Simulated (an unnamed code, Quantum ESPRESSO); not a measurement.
# Evanescent states of MgTe, zinc blende type, lattice constant set to 6.412 Å, part 2 of 4

How good a tunnel barrier is MgTe, zinc blende type, lattice constant set to 6.412 Å?

Quantum ESPRESSO 7.5; plane-wave DFT, LDA, GBRV ultrasoft pseudopotentials; cross-check by the unnamed code with PAW datasets.

So far. Step 2 (Ground state): The run needed 9 iterations to bring the estimated error under 1e-09 Ry.

The structure was built from a prototype and need not be the compound's stable phase.

### 3. Complex band structure

Level of this step: complex band structure by pwcond; plane-wave DFT, LDA, GBRV ultrasoft pseudopotentials (Quantum ESPRESSO).

ikind = 0 solves one period of the crystal for all kz, real and complex, at each energy and k across. ewind and epsproj trim the two-dimensional plane-wave basis; nz1 sets the subslabs.

cbs.in

```
&inputcond
  outdir = './out'
  prefixl = 'scf'
  band_file = 'cbs'
  ikind = 0
  ewind = 4.0
  epsproj = 1e-05
  nz1 = 7
  energy0 = 4.93
  denergy = -0.17
/
4
  0.00000000 0.00000000 1.00000000
  0.50000000 0.00000000 1.00000000
  0.50000000 0.50000000 1.00000000
  0.25000000 0.00000000 1.00000000
42
```

Launch:

```sh
> OMP_NUM_THREADS=1 mpirun -n 2 pwcond.x -in cbs.in > cbs.out
```

The log of the run:

```text
[banner, memory and clock lines left out]
Program PWCOND v.7.5 starts

          URL

     ./out/scf.save/

     IMPORTANT: XC functional enforced from input :
     Exchange-correlation= PZ
                           (   1   1   0   0   0   0   0)
     Any further DFT definition will be discarded
     Please, verify this is what you really want

     Reading collected, re-writing distributed wavefunctions

===== INPUT FILE containing the left lead =====

     GEOMETRY:

     lattice parameter (alat)  =       8.5680  a.u.
     the volume                =     889.5024 (a.u.)^3
     the cross section         =      73.4099 (a.u.)^2
     l of the unit cell        =       1.4142 (alat)
     number of atoms/cell      =            4
     number of atomic types    =            2

     crystal axes: (cart. coord. in units of alat)
               a(1) = (  1.0000  0.0000  0.0000 )
               a(2) = (  0.0000  1.0000  0.0000 )
               a(3) = (  0.0000  0.0000  1.4142 )

   Cartesian axes

     site n.     atom                  positions (alat units)
          1        Mg     tau(  1)=(  0.0000  0.0000  1.4142  )
          2        Te     tau(  2)=(  0.5000  0.0000  0.3536  )
          3        Mg     tau(  3)=(  0.5000  0.5000  0.7071  )
          4        Te     tau(  4)=(  0.0000  0.5000  1.0607  )

     nr1s                      =           36
     nr2s                      =           36
     nr3s                      =           50
     nr1sx                     =           36
     nr2sx                     =           36
     nr3sx                     =           50
     nr1                       =           40
     nr2                       =           40
     nr3                       =           60
     nr1x                      =           40
     nr2x                      =           40
     nr3x                      =           60

 _______________________________
  Radii of nonlocal spheres:

     type       ibeta     ang. mom.          radius (alat units)
       Mg         1         0                    0.1768
       Mg         2         0                    0.1768
       Mg         3         0                    0.1768
       Mg         4         1                    0.1768
       Mg         5         1                    0.1768
       Mg         6         2                    0.1768
       Mg         7         2                    0.1768
       Te         1         0                    0.3090
       Te         2         0                    0.3090
       Te         3         1                    0.3090
       Te         4         1                    0.3090
       Te         5         2                    0.3090
----- General information -----

----- Complex band structure calculation -----

     nrx                       =           36
     nry                       =           36
     nz1                       =            7

     energy0               =         4.9E+00
     denergy               =        -1.7E-01
     nenergy               =         42
     ecut2d                =         4.0E+01
     ewind                 =         4.0E+00
     epsproj               =         1.0E-05

     number of k_|| points=    4
                       cryst. coord.
        k(    1) = (   0.0000000   0.0000000), wk =   0.2500000
        k(    2) = (   0.5000000   0.0000000), wk =   0.2500000
        k(    3) = (   0.5000000   0.5000000), wk =   0.2500000
        k(    4) = (   0.2500000   0.0000000), wk =   0.2500000
----- Information about left lead -----

     nocros                   =           19
     noins                    =           45
     norb                     =           83
     norbf                    =           83
     nrz                      =           50

      iorb      type   ibeta   ang. mom.   m       position (alat)
        1        1       1        0        1   taunew(   1)=(  0.0000  0.0000  0.0000)
        2        1       2        0        1   taunew(   2)=(  0.0000  0.0000  0.0000)
        3        1       3        0        1   taunew(   3)=(  0.0000  0.0000  0.0000)
        4        1       4        1        1   taunew(   4)=(  0.0000  0.0000  0.0000)
        5        1       4        1        2   taunew(   5)=(  0.0000  0.0000  0.0000)
        6        1       4        1        3   taunew(   6)=(  0.0000  0.0000  0.0000)
        7        1       5        1        1   taunew(   7)=(  0.0000  0.0000  0.0000)
        8        1       5        1        2   taunew(   8)=(  0.0000  0.0000  0.0000)
        9        1       5        1        3   taunew(   9)=(  0.0000  0.0000  0.0000)
       10        1       6        2        1   taunew(  10)=(  0.0000  0.0000  0.0000)
       11        1       6        2        2   taunew(  11)=(  0.0000  0.0000  0.0000)
       12        1       6        2        3   taunew(  12)=(  0.0000  0.0000  0.0000)
       13        1       6        2        4   taunew(  13)=(  0.0000  0.0000  0.0000)
       14        1       6        2        5   taunew(  14)=(  0.0000  0.0000  0.0000)
       15        1       7        2        1   taunew(  15)=(  0.0000  0.0000  0.0000)
       16        1       7        2        2   taunew(  16)=(  0.0000  0.0000  0.0000)
       17        1       7        2        3   taunew(  17)=(  0.0000  0.0000  0.0000)
       18        1       7        2        4   taunew(  18)=(  0.0000  0.0000  0.0000)
       19        1       7        2        5   taunew(  19)=(  0.0000  0.0000  0.0000)
       20        2       1        0        1   taunew(  20)=(  0.5000  0.0000  0.3536)
       21        2       2        0        1   taunew(  21)=(  0.5000  0.0000  0.3536)
       22        2       3        1        1   taunew(  22)=(  0.5000  0.0000  0.3536)
       23        2       3        1        2   taunew(  23)=(  0.5000  0.0000  0.3536)
       24        2       3        1        3   taunew(  24)=(  0.5000  0.0000  0.3536)
       25        2       4        1        1   taunew(  25)=(  0.5000  0.0000  0.3536)
       26        2       4        1        2   taunew(  26)=(  0.5000  0.0000  0.3536)
       27        2       4        1        3   taunew(  27)=(  0.5000  0.0000  0.3536)
       28        2       5        2        1   taunew(  28)=(  0.5000  0.0000  0.3536)
       29        2       5        2        2   taunew(  29)=(  0.5000  0.0000  0.3536)
       30        2       5        2        3   taunew(  30)=(  0.5000  0.0000  0.3536)
       31        2       5        2        4   taunew(  31)=(  0.5000  0.0000  0.3536)
       32        2       5        2        5   taunew(  32)=(  0.5000  0.0000  0.3536)
       33        1       1        0        1   taunew(  33)=(  0.5000  0.5000  0.7071)
       34        1       2        0        1   taunew(  34)=(  0.5000  0.5000  0.7071)
       35        1       3        0        1   taunew(  35)=(  0.5000  0.5000  0.7071)
       36        1       4        1        1   taunew(  36)=(  0.5000  0.5000  0.7071)
       37        1       4        1        2   taunew(  37)=(  0.5000  0.5000  0.7071)
       38        1       4        1        3   taunew(  38)=(  0.5000  0.5000  0.7071)
       39        1       5        1        1   taunew(  39)=(  0.5000  0.5000  0.7071)
       40        1       5        1        2   taunew(  40)=(  0.5000  0.5000  0.7071)
       41        1       5        1        3   taunew(  41)=(  0.5000  0.5000  0.7071)
       42        1       6        2        1   taunew(  42)=(  0.5000  0.5000  0.7071)
       43        1       6        2        2   taunew(  43)=(  0.5000  0.5000  0.7071)
       44        1       6        2        3   taunew(  44)=(  0.5000  0.5000  0.7071)
       45        1       6        2        4   taunew(  45)=(  0.5000  0.5000  0.7071)
       46        1       6        2        5   taunew(  46)=(  0.5000  0.5000  0.7071)
       47        1       7        2        1   taunew(  47)=(  0.5000  0.5000  0.7071)
       48        1       7        2        2   taunew(  48)=(  0.5000  0.5000  0.7071)
       49        1       7        2        3   taunew(  49)=(  0.5000  0.5000  0.7071)
       50        1       7        2        4   taunew(  50)=(  0.5000  0.5000  0.7071)
       51        1       7        2        5   taunew(  51)=(  0.5000  0.5000  0.7071)
       52        2       1        0        1   taunew(  52)=(  0.0000  0.5000  1.0607)
       53        2       2        0        1   taunew(  53)=(  0.0000  0.5000  1.0607)
       54        2       3        1        1   taunew(  54)=(  0.0000  0.5000  1.0607)
       55        2       3        1        2   taunew(  55)=(  0.0000  0.5000  1.0607)
       56        2       3        1        3   taunew(  56)=(  0.0000  0.5000  1.0607)
       57        2       4        1        1   taunew(  57)=(  0.0000  0.5000  1.0607)
       58        2       4        1        2   taunew(  58)=(  0.0000  0.5000  1.0607)
       59        2       4        1        3   taunew(  59)=(  0.0000  0.5000  1.0607)
       60        2       5        2        1   taunew(  60)=(  0.0000  0.5000  1.0607)
       61        2       5        2        2   taunew(  61)=(  0.0000  0.5000  1.0607)
       62        2       5        2        3   taunew(  62)=(  0.0000  0.5000  1.0607)
       63        2       5        2        4   taunew(  63)=(  0.0000  0.5000  1.0607)
       64        2       5        2        5   taunew(  64)=(  0.0000  0.5000  1.0607)
       65        1       1        0        1   taunew(  65)=(  0.0000  0.0000  1.4142)
       66        1       2        0        1   taunew(  66)=(  0.0000  0.0000  1.4142)
       67        1       3        0        1   taunew(  67)=(  0.0000  0.0000  1.4142)
       68        1       4        1        1   taunew(  68)=(  0.0000  0.0000  1.4142)
       69        1       4        1        2   taunew(  69)=(  0.0000  0.0000  1.4142)
       70        1       4        1        3   taunew(  70)=(  0.0000  0.0000  1.4142)
       71        1       5        1        1   taunew(  71)=(  0.0000  0.0000  1.4142)
       72        1       5        1        2   taunew(  72)=(  0.0000  0.0000  1.4142)
       73        1       5        1        3   taunew(  73)=(  0.0000  0.0000  1.4142)
       74        1       6        2        1   taunew(  74)=(  0.0000  0.0000  1.4142)
       75        1       6        2        2   taunew(  75)=(  0.0000  0.0000  1.4142)
       76        1       6        2        3   taunew(  76)=(  0.0000  0.0000  1.4142)
       77        1       6        2        4   taunew(  77)=(  0.0000  0.0000  1.4142)
       78        1       6        2        5   taunew(  78)=(  0.0000  0.0000  1.4142)
       79        1       7        2        1   taunew(  79)=(  0.0000  0.0000  1.4142)
       80        1       7        2        2   taunew(  80)=(  0.0000  0.0000  1.4142)
       81        1       7        2        3   taunew(  81)=(  0.0000  0.0000  1.4142)
       82        1       7        2        4   taunew(  82)=(  0.0000  0.0000  1.4142)
       83        1       7        2        5   taunew(  83)=(  0.0000  0.0000  1.4142)
 ngper, shell number =          241          35
 ngper, n2d =          241         173
---  E-Ef =    4.9300000  k =    0.0000000   0.0000000
---  ie =          1  ik =          1
 Nchannels of the left tip =            1
 Right moving states:
   k1(2pi/a)   k2(2pi/a)   E-Ef (eV)
  -0.2211097  -0.0000000   4.9300000
 Left moving states:
   k1(2pi/a)   k2(2pi/a)   E-Ef (eV)
   0.2211098   0.0000000   4.9300000

---  E-Ef =    4.7600000  k =    0.0000000   0.0000000
---  ie =          2  ik =          1
 Nchannels of the left tip =            1
 Right moving states:
   k1(2pi/a)   k2(2pi/a)   E-Ef (eV)
  -0.2684512  -0.0000000   4.7600000
 Left moving states:
   k1(2pi/a)   k2(2pi/a)   E-Ef (eV)
   0.2684513   0.0000000   4.7600000
[... further energies and points left out ...]
---  E-Ef =   -1.8700000  k =    0.2500000   0.0000000
---  ie =         41  ik =          4
 Nchannels of the left tip =            2
 Right moving states:
   k1(2pi/a)   k2(2pi/a)   E-Ef (eV)
   0.1322673   0.0000000  -1.8700000
  -0.1873774   0.0000000  -1.8700000
 Left moving states:
   k1(2pi/a)   k2(2pi/a)   E-Ef (eV)
  -0.1322667   0.0000000  -1.8700000
   0.1873771  -0.0000000  -1.8700000

---  E-Ef =   -2.0400000  k =    0.2500000   0.0000000
---  ie =         42  ik =          4
 Nchannels of the left tip =            1
 Right moving states:
   k1(2pi/a)   k2(2pi/a)   E-Ef (eV)
  -0.2429961   0.0000000  -2.0400000
 Left moving states:
   k1(2pi/a)   k2(2pi/a)   E-Ef (eV)
   0.2429957  -0.0000000  -2.0400000

Note: The following floating-point exceptions are signalling: IEEE_UNDERFLOW_FLAG IEEE_DENORMAL
Note: The following floating-point exceptions are signalling: IEEE_UNDERFLOW_FLAG IEEE_DENORMAL
```

Read from the output:

```
peak of the smallest κ at the zone centre : 0.159 Å⁻¹
energy of the peak at the zone centre     : 1.02 eV
peak of the smallest κ at (1/2, 0)        : 0.258 Å⁻¹
peak of the smallest κ at (1/2, 1/2)      : 0.328 Å⁻¹
peak of the smallest κ at (1/4, 0)        : 0.278 Å⁻¹
```

K across = (0, 0) in the cell's reciprocal vectors; values within 0.0025 1/Å of each other count once, columns are sorted by size at each energy, a dash where no further value was kept. The Im kz of the slowest decaying states by energy, zero at the highest filled level of the SCF mesh:

| energy (eV) | decay 1 (Å⁻¹) | decay 2 (Å⁻¹) | decay 3 (Å⁻¹) |
| --- | --- | --- | --- |
| -2.04 | 0.563 | 0.807 | 1.19 |
| -1.70 | 0.437 | 0.777 | 1.16 |
| -1.19 | 0.731 | 1.10 | 1.59 |
| -0.85 | 0.699 | 1.06 | 1.56 |
| -0.34 | 0.649 | 0.994 | 1.52 |
| 0.00 | 0.01 | 0.017 | 0.613 |
| 0.34 | 0.117 | 0.256 | 0.575 |
| 0.85 | 0.155 | 0.363 | 0.512 |
| 1.19 | 0.159 | 0.4 | 0.464 |
| 1.70 | 0.137 | 0.379 | 0.43 |
| 2.04 | 0.098 | 0.307 | 0.439 |
| 2.55 | 0.126 | 0.438 | 0.475 |
| 2.89 | 0.365 | 0.43 | 1.22 |
| 3.23 | 0.204 | 0.416 | 1.19 |
| 3.74 | 0.383 | 1.14 | 1.14 |
| 4.08 | 0.035 | 0.352 | 1.10 |
| 4.59 | 0.134 | 0.288 | 1.04 |
| 4.93 | 0.152 | 0.224 | 0.994 |

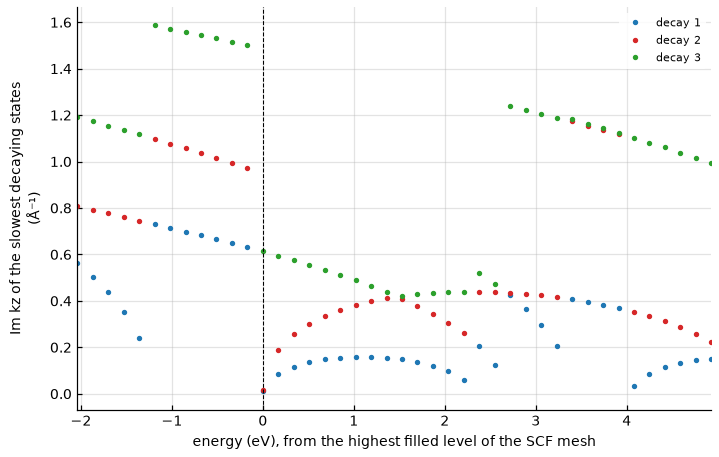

Im kz of the slowest decaying states, plotted against energy.

K across = (0, 0) in the cell's reciprocal vectors. The Re kz of states that move upwards by energy, zero at the highest filled level of the SCF mesh:

```
energy (eV)  channel 1 (Å⁻¹)  channel 2 (Å⁻¹)  channel 3 (Å⁻¹)
      -2.04            0.477                -                -
      -1.53           -0.389                -                -
      -1.02           -0.284            0.296            0.296
      -0.51           -0.390           -0.390           -0.178
       0.00                -                -                -
       0.17                -                -                -
       0.68                -                -                -
       1.19                -                -                -
       1.70                -                -                -
       2.21                -                -                -
       2.72            0.110            0.145                -
       3.40           0.0644            0.266            0.370
       3.91           -0.469            0.372            0.388
       4.42           -0.352                -                -
       4.93           -0.217                -                -
```

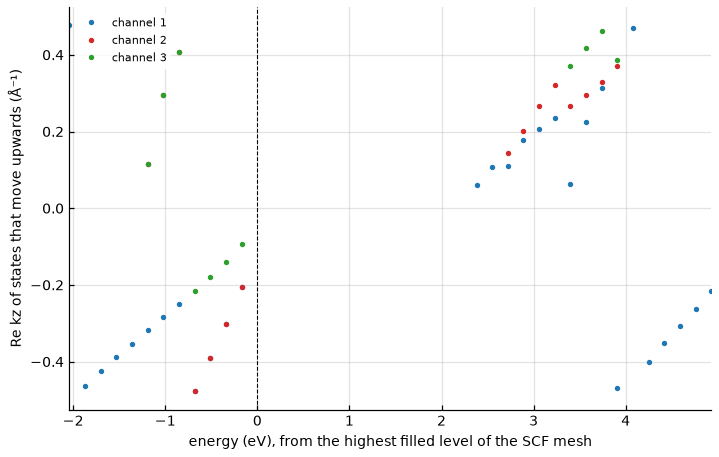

Re kz of states that move upwards, plotted against energy.

K across = (1/2, 0) in the cell's reciprocal vectors; values within 0.0025 1/Å of each other count once, columns are sorted by size at each energy, a dash where no further value was kept. Im kz of the slowest decaying states against energy, zero at the highest filled level of the SCF mesh:

```
energy (eV)  decay 1 (Å⁻¹)  decay 2 (Å⁻¹)  decay 3 (Å⁻¹)
     -2.040          0.127          0.989           1.19
     -1.530          0.886           1.14           1.78
     -1.020          0.742           1.08           1.74
     -0.510          0.357           1.03           1.71
      0.000          0.176          0.607          0.972
      0.510          0.233          0.676          0.913
      1.020          0.255           0.69          0.851
      1.530          0.255          0.681          0.786
      2.040          0.234          0.657          0.717
      2.550          0.184          0.622          0.643
      3.060          0.049           0.56          0.577
      3.570          0.464          0.522           1.36
      4.080          0.331          0.452           1.31
      4.420          0.181          0.396           1.27
```

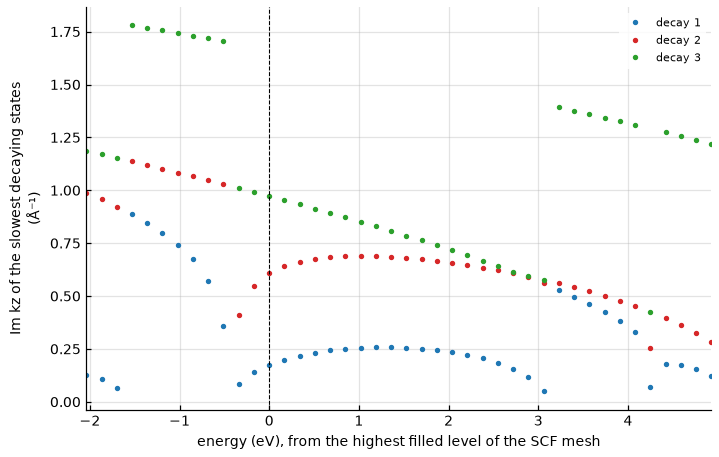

Im kz of the slowest decaying states, plotted against energy.

K across = (1/2, 1/2) in the cell's reciprocal vectors; values within 0.0025 1/Å of each other count once, columns are sorted by size at each energy, a dash where no further value was kept. Im kz of the slowest decaying states against energy, zero at the highest filled level of the SCF mesh:

| energy (eV) | decay 1 (Å⁻¹) | decay 2 (Å⁻¹) | decay 3 (Å⁻¹) |
| --- | --- | --- | --- |
| -2.04 | 0.086 | 0.387 | 1.77 |
| -1.53 | 0.063 | 1.74 | 1.90 |
| -1.02 | 0.16 | 0.21 | 1.70 |
| -0.51 | 0.266 | 0.312 | 1.67 |
| 0.00 | 0.31 | 0.338 | 1.63 |
| 0.17 | 0.318 | 0.34 | 1.61 |
| 0.68 | 0.328 | 1.57 | 1.76 |
| 1.19 | 0.303 | 0.322 | 1.53 |
| 1.70 | 0.257 | 0.301 | 1.49 |
| 2.21 | 0.182 | 0.265 | 1.45 |
| 2.72 | 0.209 | 1.41 | 1.62 |
| 3.40 | 1.35 | 1.57 | 1.61 |
| 3.91 | 1.30 | 1.53 | 1.56 |
| 4.42 | 1.25 | 1.49 | 1.52 |
| 4.93 | 0.089 | 1.20 | 1.45 |

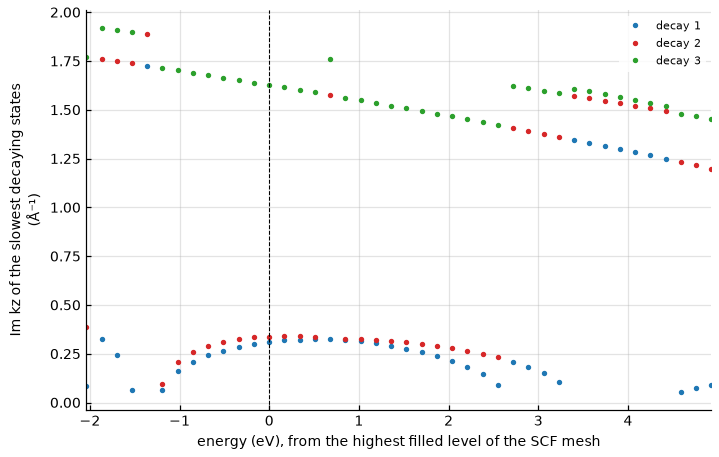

Im kz of the slowest decaying states against energy.

K across = (1/4, 0) in the cell's reciprocal vectors; values within 0.0025 1/Å of each other count once, columns are sorted by size at each energy, a dash where no further value was kept. The Im kz of the slowest decaying states by energy, zero at the highest filled level of the SCF mesh:

| energy (eV) | decay 1 (Å⁻¹) | decay 2 (Å⁻¹) | decay 3 (Å⁻¹) |
| --- | --- | --- | --- |
| -2.04 | 0.033 | 0.672 | 1.01 |
| -1.70 | 0.565 | 0.971 | 1.33 |
| -1.19 | 0.114 | 0.315 | 0.913 |
| -0.85 | 0.122 | 0.873 | 1.23 |
| -0.34 | 0.813 | 1.18 | 1.26 |
| 0.00 | 0.149 | 0.165 | 0.771 |
| 0.34 | 0.215 | 0.352 | 0.729 |
| 0.85 | 0.261 | 0.477 | 0.661 |
| 1.19 | 0.275 | 0.53 | 0.614 |
| 1.70 | 0.276 | 0.536 | 0.592 |
| 2.04 | 0.266 | 0.478 | 0.635 |
| 2.55 | 0.232 | 0.373 | 0.689 |
| 2.89 | 0.189 | 0.278 | 0.663 |
| 3.23 | 0.105 | 0.11 | 0.633 |
| 3.74 | 0.078 | 0.58 | 0.683 |
| 4.08 | 0.121 | 0.13 | 0.539 |
| 4.59 | 0.126 | 0.14 | 0.453 |
| 4.93 | 0.085 | 0.104 | 0.296 |

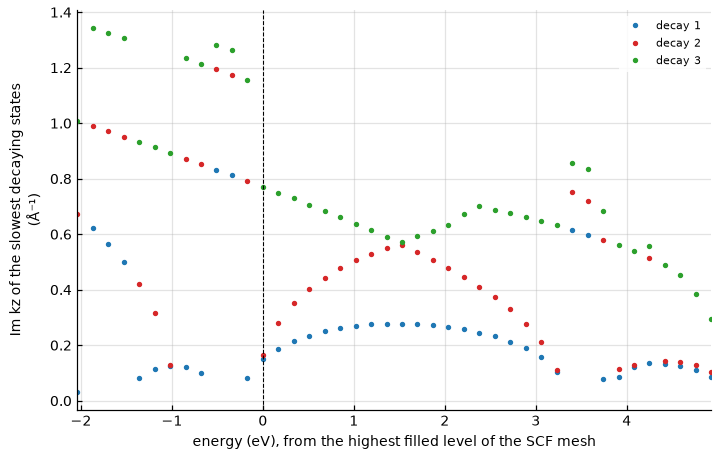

Im kz of the slowest decaying states against energy.

(Continued in part 3 of 4.)

[Logs are printed without paths, hosts, clocks, repeated set-up lines and the standing remarks that a program may print on its own settings, such as how far it seeks lower states.]

[Hosts, paths, dates, database ids (printed as entryN), source tags and the programs' standing remarks are cut or masked in the printed files.]

[Maps of the electrostatic potential energy from the unnamed code leave out the sawtooth potential of an applied field or a dipole correction, so their vacuum need not be flat; planar profiles and work functions include it.]
